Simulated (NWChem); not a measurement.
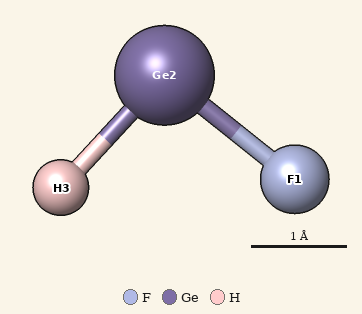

The structure as given in the input (ball-and-stick view, seen on its broad side; atoms are numbered from 1 in the order of the input). Sticks mark near contacts.

**Single-point calculation of GeHF**

- system: GeHF
- method: PBE0/3-21G, RKS, dispersion D3(BJ) (NWChem 7.3.0)

## Input file
```
start fgeh
memory 2200 mb
charge 0

geometry units au noautosym nocenter noautoz
  F      7.50096550    -0.76129507    -8.35034070
  Ge     4.51886429    -0.61278149    -6.89990031
  H      4.46941015    -3.56974934    -6.18960895
end

basis spherical bse
  * library 3-21G
end

dft
  xc pbe0
  disp vdw 4
  grid fine
  convergence energy 1e-08
  maxiter 100
  mulliken
  noprint "final vectors analysis"
end

task dft energy
```

Machine: 1 thread of Intel Xeon (Granite Rapids), 16 GiB of memory available, shared host.

Launch command:
```bash
nwchem fgeh.nw > fgeh.out
```

## The program's output
```
Northwest Computational Chemistry Package (NWChem) 7.3.0
             --------------------------------------------------------

           Job information
           ---------------

    nwchem branch   = 7.3.0
    use scalapack   = T
    input           = fgeh.nw
    prefix          = fgeh.
    data base       = ./fgeh.db
    status          = startup
    nproc           =        1

           Memory information
           ------------------

    heap     =     72089594 doubles =      550.0 Mbytes
    stack    =     72089599 doubles =      550.0 Mbytes
    global   =    144179200 doubles =     1100.0 Mbytes (distinct from heap & stack)
    total    =    288358393 doubles =     2200.0 Mbytes
    verify   = yes
    hardfail = no

           Directory information
           ---------------------

  0 permanent = .
  0 scratch   = .

                                NWChem Input Module
                                -------------------

                             Geometry "geometry" -> ""
                             -------------------------

 Output coordinates in a.u. (scale by  1.000000000 to convert to a.u.)

  No.       Tag          Charge          X              Y              Z
 ---- ---------------- ---------- -------------- -------------- --------------
    1 F                    9.0000     7.50096550    -0.76129507    -8.35034070
    2 Ge                  32.0000     4.51886429    -0.61278149    -6.89990031
    3 H                    1.0000     4.46941015    -3.56974934    -6.18960895

      Atomic Mass
      -----------

      F                 18.998400
      Ge                73.921900
      H                  1.007825

 Effective nuclear repulsion energy (a.u.)      99.2124512930

            Nuclear Dipole moment (a.u.)
            ----------------------------
        X                 Y               Z
 ---------------- ---------------- ----------------
   216.5817569300   -30.0304126500  -302.1394851700

            XYZ format geometry
            -------------------
     3
 geometry
 F                     3.96934029    -0.40286003    -4.41881032
 Ge                    2.39128017    -0.32427002    -3.65127026
 H                     2.36511017    -1.88903014    -3.27540024

 ==============================================================================
                                internuclear distances
 ------------------------------------------------------------------------------
       center one      |      center two      | atomic units |       a.u.
 ------------------------------------------------------------------------------
    2 Ge               |   1 F                |     3.31945  |     3.31945
    3 H                |   2 Ge               |     3.04148  |     3.04148
 ------------------------------------------------------------------------------
                         number of included internuclear distances:          2
 ==============================================================================

 ==============================================================================
                                 internuclear angles
 ------------------------------------------------------------------------------
        center 1       |       center 2       |       center 3       |  degrees
 ------------------------------------------------------------------------------
    1 F                |   2 Ge               |   3 H                |    94.20
 ------------------------------------------------------------------------------
                            number of included internuclear angles:          1
 ==============================================================================

 Summary of "ao basis" -> "" (spherical)
 ------------------------------------------------------------------------------
       Tag                 Description            Shells   Functions and Types
 ---------------- ------------------------------  ------  ---------------------
 *                           3-21G                    on all atoms

                                 NWChem DFT Module
                                 -----------------

                      Basis "ao basis" -> "ao basis" (spherical)
                      -----
  [basis functions not shown]

 Summary of "ao basis" -> "ao basis" (spherical)
 ------------------------------------------------------------------------------
       Tag                 Description            Shells   Functions and Types
 ---------------- ------------------------------  ------  ---------------------
 F                           3-21G                   5        9   3s2p
 Ge                          3-21G                  10       22   5s4p1d
 H                           3-21G                   2        2   2s

 Summary of "ao basis" -> "ao basis" (spherical)
 ------------------------------------------------------------------------------
       Tag                 Description            Shells   Functions and Types
 ---------------- ------------------------------  ------  ---------------------
 F                           3-21G                   5        9   3s2p
 Ge                          3-21G                  10       22   5s4p1d
 H                           3-21G                   2        2   2s

  Caching 1-el integrals
  itol2e modified to match energy
  convergence criterion.
  tol_rho modified to match energy
  convergence criterion.

            General Information
            -------------------
          SCF calculation type: DFT
          Wavefunction type:  closed shell.
          No. of atoms     :     3
          No. of electrons :    42
           Alpha electrons :    21
            Beta electrons :    21
          Charge           :     0
          Spin multiplicity:     1
          Use of symmetry is: off; symmetry adaption is: off
          Maximum number of iterations: 100
          AO basis - number of functions:    33
                     number of shells:    17
          Convergence on energy requested:  1.00D-08
          Convergence on density requested:  1.00D-05
          Convergence on gradient requested:  5.00D-04

              XC Information
              --------------
                         PBE0 Method XC Functional
                     Hartree-Fock (Exact) Exchange  0.250
          PerdewBurkeErnzerhof Exchange Functional  0.750
            Perdew 1991 LDA Correlation Functional  1.000 local
           PerdewBurkeErnz. Correlation Functional  1.000 non-local

             Grid Information
             ----------------
          Grid used for XC integration:  fine
          Radial quadrature: Mura-Knowles
          Angular quadrature: Lebedev.
          Tag              B.-S. Rad. Rad. Pts. Rad. Cut. Ang. Pts.
          ---              ---------- --------- --------- ---------
          F                   0.50       70           7.0       590
          Ge                  1.25      140           7.0       974
          H                   0.35       60           7.0       590
          Grid pruning is: on
          Number of quadrature shells:   270
          Spatial weights used:  Erf1

          Convergence Information
          -----------------------
          Convergence aids based upon iterative change in
          total energy or number of iterations.
          Levelshifting, if invoked, occurs when the
          HOMO/LUMO gap drops below (HL_TOL):  1.00D-02
          DIIS, if invoked, will attempt to extrapolate
          using up to (NFOCK): 10 stored Fock matrices.

                    Damping( 0%)  Levelshifting(0.5)       DIIS
                  --------------- ------------------- ---------------
          dE  on:    start            ASAP                start
          dE off:    2 iters        100 iters           100 iters

      Screening Tolerance Information
      -------------------------------
          Density screening/tol_rho:  1.00D-11
          AO Gaussian exp screening on grid/accAOfunc:  18
          CD Gaussian exp screening on grid/accCDfunc:  20
          XC Gaussian exp screening on grid/accXCfunc:  20
          Schwarz screening/accCoul:  1.00D-09

      Dispersion Parameters
      ---------------------

           DFT-D3BJ Model
          s6 scale factor  :        1.000000000000
          s8 scale factor  :        1.217700000000
          a1 parameter     :        0.414500000000
          a2 parameter     :        4.859300000000
              vdW contrib  :       -0.000830978223

      Superposition of Atomic Density Guess
      -------------------------------------

 Sum of atomic energies:       -2164.63419927

      Non-variational initial energy
      ------------------------------

 Total energy =   -2164.539473
 1-e energy   =   -3221.981724
 2-e energy   =     958.229800
 HOMO         =      -0.235764
 LUMO         =      -0.050943

   Time after variat. SCF:      0.1

     ---------------------------------------------
      Total Density - Mulliken Population Analysis
     ---------------------------------------------

    Atom       Charge   Shell Charges
 -----------   ------   -------------------------------------------------------
    1 F    9     9.72   1.98  0.46  2.65  1.51  3.11
    2 Ge  32    31.00   2.00  2.00  5.99  2.00  5.94  0.91  0.72  0.93  0.52  9.99
    3 H    1     1.28   0.41  0.87
   Time prior to 1st pass:      0.1

 Grid_pts file          = ./fgeh.gridpts.0
 Record size in doubles =  12289        No. of grid_pts per rec  =   3070
 Max. records in memory =     96        Max. recs in file   = *********

           Memory utilization after 1st SCF pass:
           Heap Space remaining (MW):       37.35            37353066
          Stack Space remaining (MW):       72.09            72089276

   convergence    iter        energy       DeltaE   RMS-Dens  Diis-err    time
 ---------------- ----- ----------------- --------- --------- ---------  ------
 d= 0,ls=0.0,diis     1  -2166.4071823464 -2.27D+03  4.60D-02  5.11D-01     0.2
 d= 0,ls=0.0,diis     2  -2166.0846984024  3.22D-01  2.93D-02  4.05D+00     0.4
 d= 0,ls=0.0,diis     3  -2166.4768454978 -3.92D-01  3.01D-03  1.40D-03     0.5
 d= 0,ls=0.0,diis     4  -2166.4771233150 -2.78D-04  1.01D-03  4.06D-04     0.6
 d= 0,ls=0.0,diis     5  -2166.4772190858 -9.58D-05  6.84D-05  3.00D-06     0.8
 d= 0,ls=0.0,diis     6  -2166.4772195698 -4.84D-07  1.48D-05  6.41D-08     0.9
 d= 0,ls=0.0,diis     7  -2166.4772195870 -1.72D-08  2.66D-06  2.00D-08     1.0
 d= 0,ls=0.0,diis     8  -2166.4772195890 -2.08D-09  3.98D-07  7.32D-11     1.1

         Total DFT energy =    -2166.477219589044
      One electron energy =    -3222.297865348184
           Coulomb energy =     1046.130108681184
    Exchange-Corr. energy =      -89.521083236794
 Nuclear repulsion energy =       99.212451292973

    Dispersion correction =       -0.000830978223

 Numeric. integr. density =       41.999998809429

     Total iterative time =      1.1s

     ---------------------------------------------
      Total Density - Mulliken Population Analysis
     ---------------------------------------------

    Atom       Charge   Shell Charges
 -----------   ------   -------------------------------------------------------
    1 F    9     9.40   1.98  0.44  2.47  1.54  2.97
    2 Ge  32    31.38   2.00  2.00  5.99  2.00  5.94  1.03  1.10  0.82  0.53  9.98
    3 H    1     1.22   0.41  0.80

     -------------------------------------------
      Total Density - Lowdin Population Analysis
     -------------------------------------------

    Atom       Charge   Shell Charges
 -----------   ------   -------------------------------------------------------
    1 F    9     9.30   1.98  0.61  2.47  1.26  2.97
    2 Ge  32    31.56   2.00  2.00  5.99  1.99  5.81  0.95  1.18  0.85  0.82  9.98
    3 H    1     1.14   0.45  0.69

 center of mass
 --------------
 x =   5.12150924 y =  -0.67454815 z =  -7.18565282

 moments of inertia (a.u.)
 ------------------
          41.679976063232           4.770359863727          66.035212479616
           4.770359863727         167.648167422454          -0.317874184911
          66.035212479616          -0.317874184911         143.713721362390

     Multipole analysis of the density
     ---------------------------------

     L   x y z        total         alpha         beta         nuclear
     -   - - -        -----         -----         ----         -------
     0   0 0 0     -0.000000    -21.000000    -21.000000     42.000000

     1   1 0 0     -0.482534   -108.532146   -108.532146    216.581757
     1   0 1 0      0.010148     15.020281     15.020281    -30.030413
     1   0 0 1      0.237915    151.188700    151.188700   -302.139485

     2   2 0 0    -23.231045   -601.515663   -601.515663   1179.800281
     2   1 1 0      1.228228     78.593690     78.593690   -155.959151
     2   1 0 1      6.418961    797.777119    797.777119  -1589.135278
     2   0 2 0    -18.516067    -24.245673    -24.245673     29.975279
     2   0 1 1      0.291564   -107.158823   -107.158823    214.609210
     2   0 0 2    -18.815403  -1104.078174  -1104.078174   2189.340944

 Task  times  cpu:        1.1s     wall:        1.1s
 Total times  cpu:        1.1s     wall:        1.1s
```

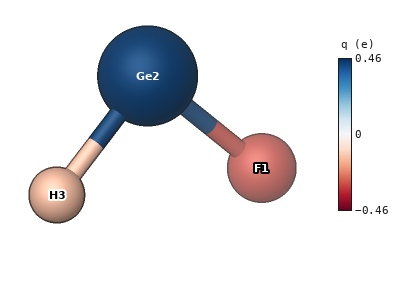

Löwdin charges, as the colour of each atom (ball-and-stick view, seen at a tilt; atoms are numbered from 1 in the order of the input). By element: F −0.30, Ge +0.44 and H −0.14 e.

## Key numbers

- outcome: converged
- total energy: −2166.477220 hartree
- dispersion energy: −0.000831 hartree
- basis functions: 33
- dipole moment: 1.37 D
- wall time: 1.7 s
- peak memory: 0.11 GiB
